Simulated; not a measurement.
# MoH+ (singlet): inputs that go wrong

2 inputs are run for MoH+ (singlet) as typed; the log has to tell whether the result can be used and what must change.

Method: the settings change from run to run; program: unnamed code, Gaussian basis.

12 further runs of the same task are left out: 4 for a known fault of the program, 2 that didn't finish, 6 set aside as unsound or not needed.

## (1) The geometry

The geometry is a PBE0/def2-TZVP stationary point (not a proven minimum). No spin-orbit coupling is included. Elements past krypton take def2 core potentials.

2 atoms, charge 1, spin multiplicity 1.

Atoms are counted from 1 here; the program's logs count them from 0.

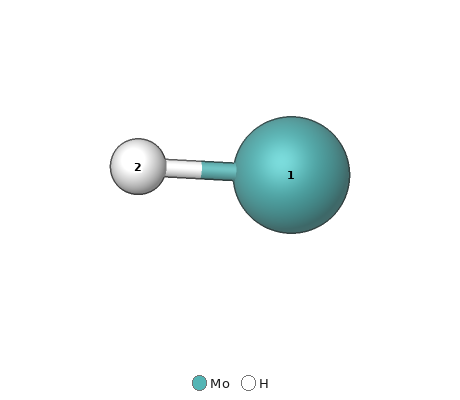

The geometry (molybdenum teal, hydrogen white); atoms are numbered from 1 in the order of the file.

## (2) Try 1

File in.yaml:

```yaml
crystal:
  periodic: [false, false, false]
  atoms:
    - {symbol: Mo, position_ang: [0.000000, 0.000000, 0.000000]}
    - {symbol: H, position_ang: [0.000000, 0.000000, 1.646400]}
basis:
  gaussian: {orbitals: def2-mTZVP}
total_charge: 1
magnetization: {spin_polarized: false}
correlation: {method: fic_mrcisd_q, electrons: outside_noble_gas}
accuracy: high
scf: {lower_state_search: off}
```

On the command line:

```
> dft run in.yaml --threads 1 --pin off --events-out ev --progress --plain --max-ram 2393MiB
```

The program printed:

```text
Error: this correlation method needs an active space: name one as the reference
```

Wall time 0.03 s (1 thread of Arm Neoverse V2, shared host).

Diagnosis: The run was refused. This method needs an active space and has none. Fix: add an active_space block.

## (3) Try 2

File in.yaml:

```yaml
crystal:
  periodic: [false, false, false]
  atoms:
    - {symbol: Mo, position_ang: [0.000000, 0.000000, 0.000000]}
    - {symbol: H, position_ang: [0.000000, 0.000000, 1.646400]}
basis:
  gaussian: {orbitals: def2-SVP}
total_charge: 1
correlation: {active_space: {window: {electrons: 2, orbitals: 2}, places: [1, 2]}}
scf: {lower_state_search: off}
```

Same command.

The program printed:

```text
Error: invalid value for `correlation.active_space`: name one of window, places and ras
```

Run time: 0.03 s. Hardware: 1 thread of Arm Neoverse V2, shared host.

What is wrong: The run was refused. The active space is defined twice. To mend it, keep one definition.

## (4) Summary

```tsv
try	level	ended	cause	time
1	'fic_mrcisd_q'/def2-mTZVP	refused	this method needs an active space and has none	0.03 s
2	CASSCF(2,2)/def2-SVP	refused	the active space is defined twice	0.03 s
```

2 refused.
